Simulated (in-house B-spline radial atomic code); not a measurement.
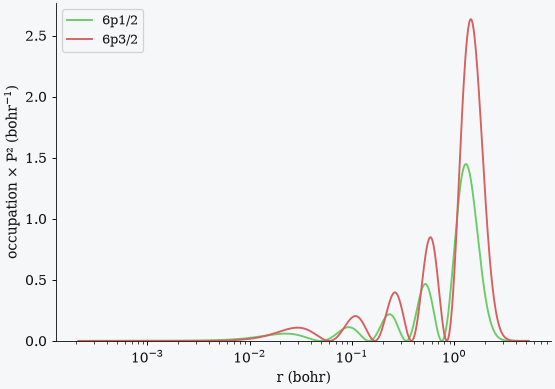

The Am⁸⁺ ion; electrons: [Xe] 4f14 5d10 5f3 6s2 6p4 (open shells shared over both j by 2j + 1). Method: Dirac-Coulomb LDA (Slater, VWN5), spherical fractional occupations, Fermi nucleus, basis-set limit; computed with an in-house B-spline radial code.

The plot shows the radial probability densities P² (large components) of 6p1/2 and 6p3/2, each times its occupation.

What does the plot show?

6p1/2: outer maximum at 1.30 bohr, ⟨r⟩ = 1.38 bohr, 4 nodes, eigenvalue −132.0 eV; 6p3/2: outer maximum at 1.45 bohr, ⟨r⟩ = 1.53 bohr, 4 nodes, eigenvalue −116.4 eV.

The calculation behind this took 2.3 s on one thread (processor not recorded).
